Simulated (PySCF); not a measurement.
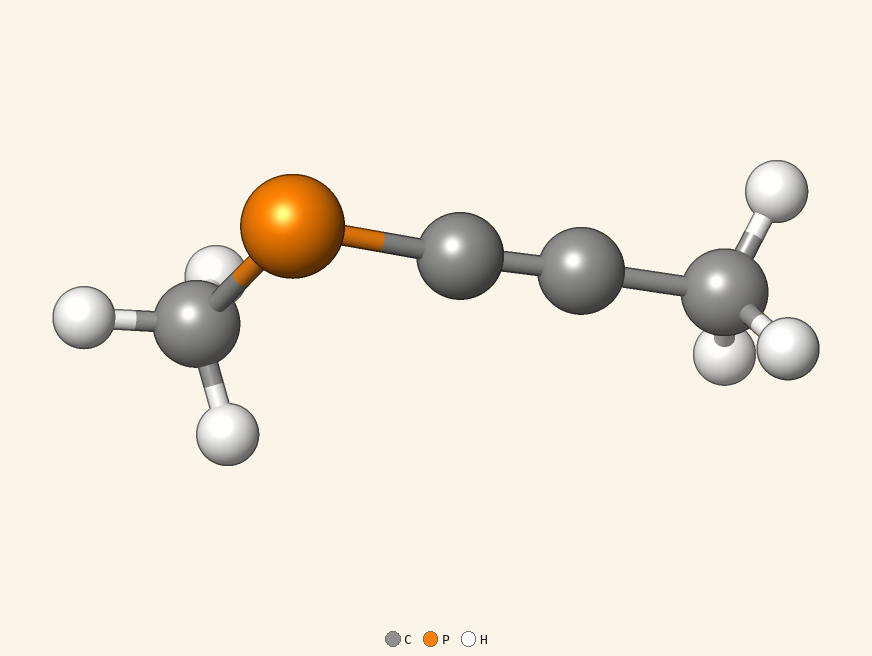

Charge −1, singlet. Computed geometry: GFN2-xTB optimisation. No frequency run is at hand to confirm it as a minimum.

Draw it as a skeletal formula.

SMILES: CC#C[P-]C

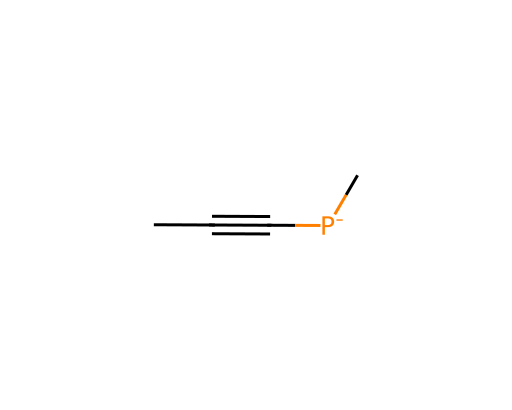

Time and hardware: the TDDFT wB97X-D/def2-SVPD run behind this (11 atoms in its input) needed 35 s (wall time) on one thread (processor not recorded).
